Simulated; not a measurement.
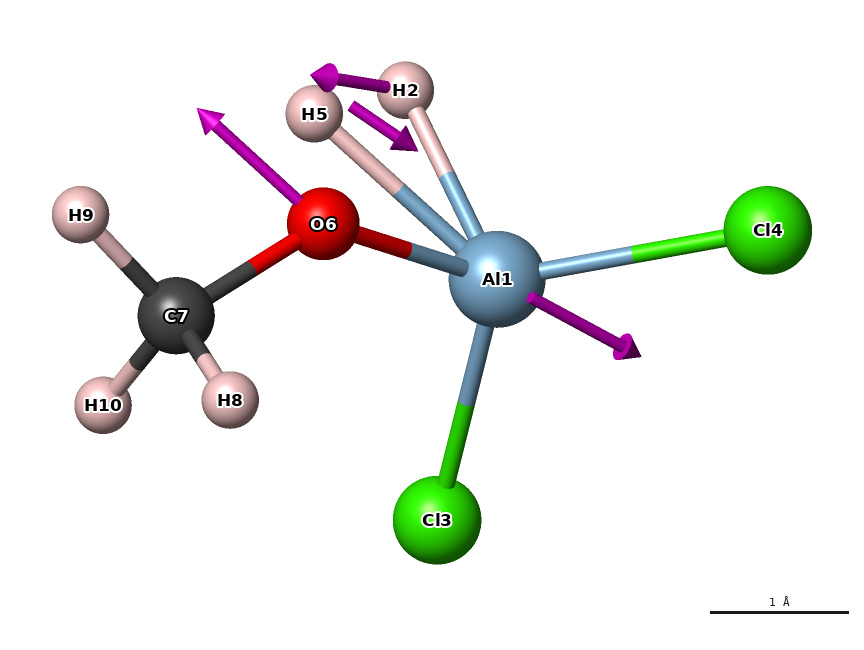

Arrows show the forces on the atoms, 0.9 Å of arrow for 1 eV/Å; forces under a tenth of the largest aren't drawn. Level of theory: PBE0-D4/def2-SVP.

Which bond do the forces act along most?

Al1–O6, now 1.757 Å: the forces push its atoms apart, so a first step downhill lengthens it.

List the force components in the frame of the picture (x right, y up, z towards the viewer), in eV/Å.

```csv
atom,Fx,Fy,Fz
Al1,0.90,−0.48,−0.58
H2,−0.62,0.10,0.56
Cl3,0.00,0.00,0.00
Cl4,0.00,0.00,0.00
H5,0.55,−0.37,−0.04
O6,−0.83,0.76,0.06
C7,0.01,−0.01,0.00
H8,0.00,0.00,0.00
H9,0.00,0.01,0.00
H10,0.00,0.00,0.00
```

The PBE0-D4/def2-SVP run behind this (10 atoms in its input) needed 40 s on 8 threads of Arm Neoverse V1. The host was shared with other jobs. The program was a development build.
